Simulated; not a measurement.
## Run report: GaHClO, single-point calculation

System: GaHClO, multiplicity 2.
Method: wB97M-V/def2-SVP, UKS.

The geometry was optimised with wB97X-V/def2-SVP.

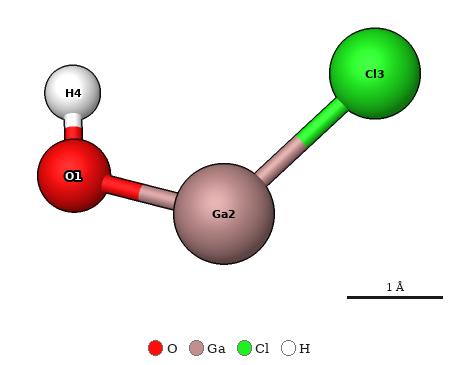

The structure as given in the input (ball-and-stick view, seen at a tilt; atoms are numbered from 1 in the order of the input). Sticks mark near contacts. Bond lengths as drawn: Cl–Ga 2.18 Å, Ga–O 1.79 Å and H–O 0.97 Å.

### The input
```yaml
crystal:
  periodic: [false, false, false]
  atoms:
    - {symbol: O, position_ang: [-0.407587, -1.210072, 0.580757]}
    - {symbol: Ga, position_ang: [-0.002034, 0.170930, -0.478293]}
    - {symbol: Cl, position_ang: [0.958672, 1.893250, 0.440580]}
    - {symbol: H, position_ang: [-0.157451, -1.071307, 1.505256]}
basis:
  gaussian:
    orbitals: def2-SVP
hamiltonian:
  xc: {name: wB97M-V}
magnetization:
  spin_polarized: true
  initial_magnetization: 1
```

Machine: 1 thread of Intel Xeon @ 2.90GHz (Ice Lake), 32 GiB of memory available, shared host.

Run as:
```bash
dft run run.yaml --threads 1 --pin off --max-ram 3480MiB --events-out events.jsonl --progress --plain --runs-dir runs
```

### The program's output
```
Functional definition: wB97M-V
  name "wB97M-V"
  parameter omega = 0.3/bohr
  parameter cx = 0.15
  parameter cx01 = 1.007
  parameter cx10 = 0.259
  parameter css00 = 0.443
  parameter css04 = -1.437
  parameter css10 = -4.535
  parameter css20 = -3.390
  parameter css43 = 4.278
  parameter cos00 = 1.000
  parameter cos10 = 1.358
  parameter cos20 = 2.924
  parameter cos21 = -8.812
  parameter cos60 = -1.390
  parameter cos61 = 9.142
  parameter b = 6.0
  parameter c = 0.01
  gx(w, u) = 1 - cx + cx01*u + cx10*w
  gss(w, u) = css00 + css04*u^4 + css10*w + css20*w^2 + css43*w^4*u^3
  gos(w, u) = cos00 + cos10*w + (cos20 + cos21*u)*w^2 + (cos60 + cos61*u)*w^6
  exchange = spin_sum(e_x_unif_sr(omega)*gx(b97_w, b97_u_x)) + cx*exact_x_sr(omega) + exact_x_lr(omega)
  correlation = spin_sum(e_c_pw_mod_same_spin*gss(b97_w, b97_u_same))
      + integral(e_c_pw_mod_opposite_spin*gos(b97_w_opposite, b97_u_opposite)) + vv10(b, c)
658 factors; integrals over basis functions are off by at most 8.9e-4 eV
153 factors; integrals over basis functions are off by at most 8.5e-6 eV
mean field evaluation 1: about -66944.1146 eV, gradient 3.5e1 eV
mean field evaluation 2: about -66940.1856 eV, gradient 5.0e1 eV
mean field evaluation 4: about -66948.9837 eV, gradient 1.5e0 eV
mean field evaluation 8: about -66949.0291 eV, gradient 2.9e-1 eV
mean field evaluation 16: about -66949.0304 eV, gradient 8.3e-4 eV
mean field -66949.03042644 eV, -2460.3314884889 hartree, gradient 2.8e-5 eV, S^2 0.752380; 0 other end points of the search recorded, 0 dependent functions left out
reference -66949.03046201 eV, -2460.3314897963 hartree; 29, 28 occupied and 40, 41 virtual orbitals, 658 factors
Total energy: -66949.03046201 eV, -2460.3314897963 hartree
```

### Summary

```tsv
quantity	value
outcome	converged
total energy	−2460.331490 hartree
basis functions	69
⟨S²⟩	0.752
SCF solution under orbital rotations	stable
wall time	9.6 s
peak memory	0.31 GiB
```
